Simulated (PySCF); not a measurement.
## Electronic structure of C4H10ClSi2 (doublet) in real space

```xyz
17

C     2.0174    0.7376    0.3224
C     1.6916   -0.7422    0.1680
Si   -0.1623   -1.0641   -0.1369
Cl   -0.4313   -3.0890   -0.1693
C    -0.9520   -0.1293   -1.5590
Si   -2.0853    0.9255   -0.4980
C    -1.3961   -0.0993    0.9771
H     3.0869    0.8827    0.4658
H     1.4992    1.1579    1.1807
H     1.7088    1.2906   -0.5616
H     2.0166   -1.2792    1.0605
H     2.2660   -1.1502   -0.6650
H    -0.9460   -0.3133   -2.6216
H    -1.7238    2.3453   -0.4477
H    -3.5219    0.7798   -0.7468
H    -2.1414   -0.7275    1.4563
H    -0.9333    0.4869    1.7653
```

Geometry: GFN2-xTB.

All numbers below come from UKS B3LYP, pcH-1 on C Cl H Si, non-relativistic, mean-field spin-orbit, GIAO in PySCF.

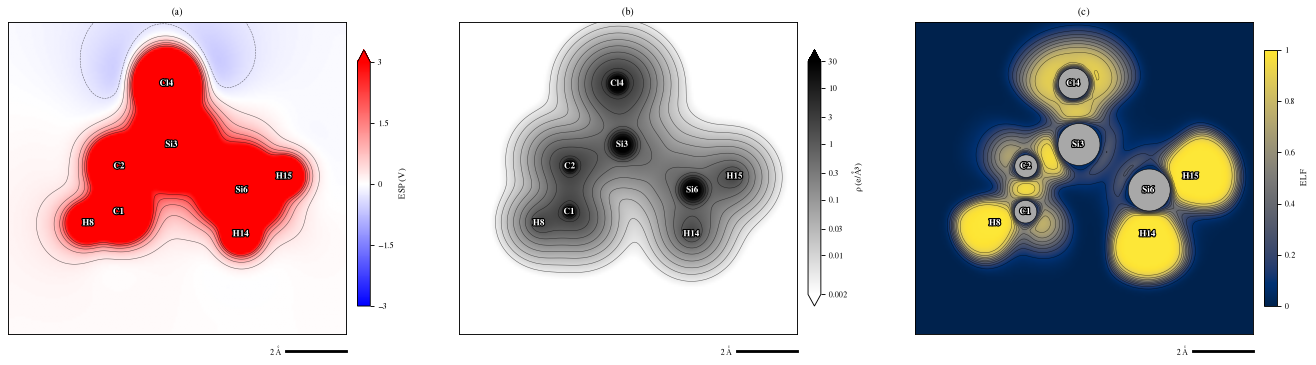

Figure 1. (a) molecular electrostatic potential; (b) total electron density; (c) electron localisation function on the plane of atoms H14, Si6 and H15. Grey discs cover the atomic cores in the ELF map.

What does the map show?

Answer.
- The plane passes through C, Si, Cl and H nuclei.
- C–C (1.52 Å): ρ is about 1.6 e/Å³ halfway; the ELF peaks at about 0.95 between the atoms (a shared electron pair).
- Si–Cl (2.04 Å): the density is about 0.91 e/Å³ at the midpoint; the ELF peaks at about 0.90 between the atoms (a shared but strongly polarised pair).
- C–H (1.09 Å): the density is about 2 e/Å³ at the midpoint; the ELF climbs to about 1 towards the hydrogen, as it does in any bond to H; an ordinary covalent bond to hydrogen.
- C–Si (1.91 Å): the density is about 0.94 e/Å³ at the midpoint; the ELF peaks at about 0.95 between the atoms (a covalent bond).
- Si–H (1.47 Å): ρ is about 0.8 e/Å³ halfway; the ELF climbs to about 1 towards the hydrogen.
- The ELF also peaks beside Cl4, away from the bonds: non-bonding electrons, paired or unpaired.
- In this plane, outside the dense part of the molecule, the potential is most negative (−0.6 V) near Cl4.

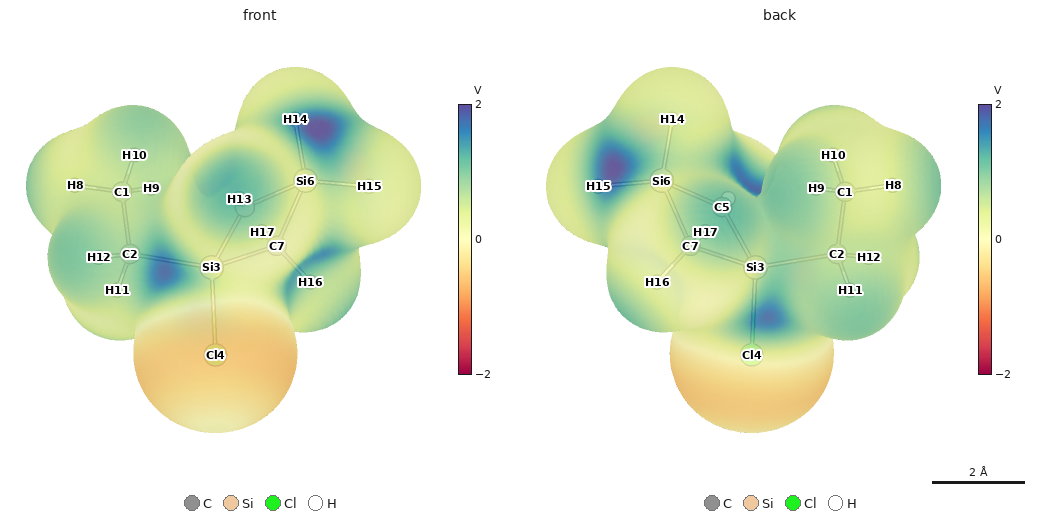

Figure 2. The molecular electrostatic potential painted on the density surface at 0.004 e/bohr³, seen from the front and from behind; the colour scale runs from red (negative) to blue (positive).

Which sites attract a positive test charge, and which a negative one?

Answer. A positive charge is drawn to the negative regions and a negative charge to the positive ones. The most negative region (about −0.6 V) lies over Cl4, the most positive (about +1.9 V) over Si6.

Timing: the PySCF run behind this (17 atoms in its input) needed 2 min (wall time) on one thread of Arm Neoverse V2, with a peak memory of 1.1 GiB. The host was shared, so the time is rough.
